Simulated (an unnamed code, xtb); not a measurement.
**Relative energies of C4H4O2 isomers**

3 of its isomers, all singlets with charge 0: A = 3-butynoic acid `C#CCC(=O)O`; B = 2(5H)-Furanone `O=C1C=CCO1`; C = diketene `C=C1CC(=O)O1`.

Shapes, held fixed at every level: PBE0-D4/def2-TZVP. Flexible molecules stand in one conformer, not always the lowest. Programs: unnamed code, xtb 6.7.1, xtb 6.7.1 later snapshot.

A:

```xyz
10

C    -1.7414   -1.6445   -0.7646
C    -0.7584   -1.1007   -0.3485
C     0.4386   -0.4645    0.1573
C     0.3729    1.0468    0.1856
O    -0.5442    1.7303   -0.1592
O     1.5265    1.5420    0.6679
H    -2.6196   -2.1173   -1.1359
H     0.6597   -0.8036    1.1750
H     1.3117   -0.7452   -0.4414
H     1.4373    2.5053    0.6668
```

B:

```xyz
10

O    -2.2408   -1.1688    0.4306
C    -1.2099   -0.6014    0.2316
C     0.1450   -1.1439    0.0102
C     0.9810   -0.1293   -0.1685
C     0.2181    1.1452   -0.0741
O    -1.1196    0.7608    0.1731
H     0.3501   -2.2034    0.0073
H     2.0460   -0.1711   -0.3544
H     0.5685    1.7831    0.7448
H     0.2615    1.7288   -1.0005
```

C:

```xyz
10

C    -0.4234   -1.6988    0.3310
C    -0.2517   -0.4290    0.0374
C     0.8106    0.6277    0.0863
C    -0.2935    1.4897   -0.5023
O    -0.4715    2.5977   -0.8631
O    -1.2022    0.4444   -0.5053
H     0.3937   -2.2701    0.7484
H    -1.3738   -2.1869    0.1619
H     1.1431    0.9387    1.0767
H     1.6687    0.4866   -0.5711
```

Electronic energies in kJ/mol, without zero-point or thermal terms.

| level | kind | B − A | C − A |
| --- | --- | --- | --- |
| GFN1-xTB | semi-empirical | -124.1 | -49.4 |
| r2SCAN-D4/def2-TZVPP | meta-GGA | -121.1 | -49.2 |
| B3LYP-D4/def2-TZVPP | global hybrid | -106.5 | -35.1 |
| wB97X-V/def2-TZVPP | range-separated hybrid | -117.6 | -47.6 |
| B2PLYP/def2-TZVPP | double hybrid | -98.9 | -27.6 |
| MP2/def2-TZVPP | perturbation theory | -95.1 | -22.9 |
| CCSD(T)/def2-SVP | coupled cluster or CI | -100.0 | -29.9 |
| CCSD/def2-TZVPP | coupled cluster or CI | -99.7 | -27.1 |
| CCSD(T)/CBS estimate | coupled cluster or CI | -100.2 | -26.0 |

The highest level, CCSD(T)/CBS estimate, puts B lowest of these. All levels agree on that. The B − A difference spans -124.1 to -95.1 kJ/mol over the levels. The CBS estimate extrapolates MP2 from def2-TZVPP and def2-QZVPP and adds CCSD(T) − MP2 in the triple-zeta set, cores frozen.

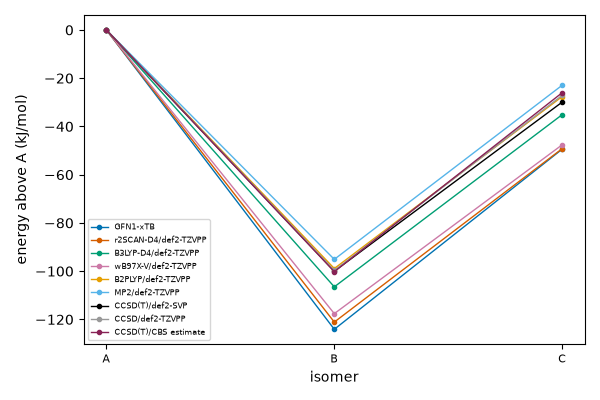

Relative energies of the isomers.

Cost: wall time, on various Arm Neoverse and Intel Xeon processors (where recorded): r2SCAN-D4/def2-TZVPP single point in the unnamed code (3 runs, 10 atoms), 3.8 to 4.7 s each on 4 threads; wB97X-V/def2-TZVPP single point in the unnamed code (3 runs, 10 atoms), 6 to 7 s each on 4 threads; CCSD(T)/def2-TZVPP single point in the unnamed code (3 runs, 10 atoms), 2.4 to 2.9 min each on 4 threads. Each time covers all that its run computed. Some hosts were shared with other jobs. The unnamed code was a development build.
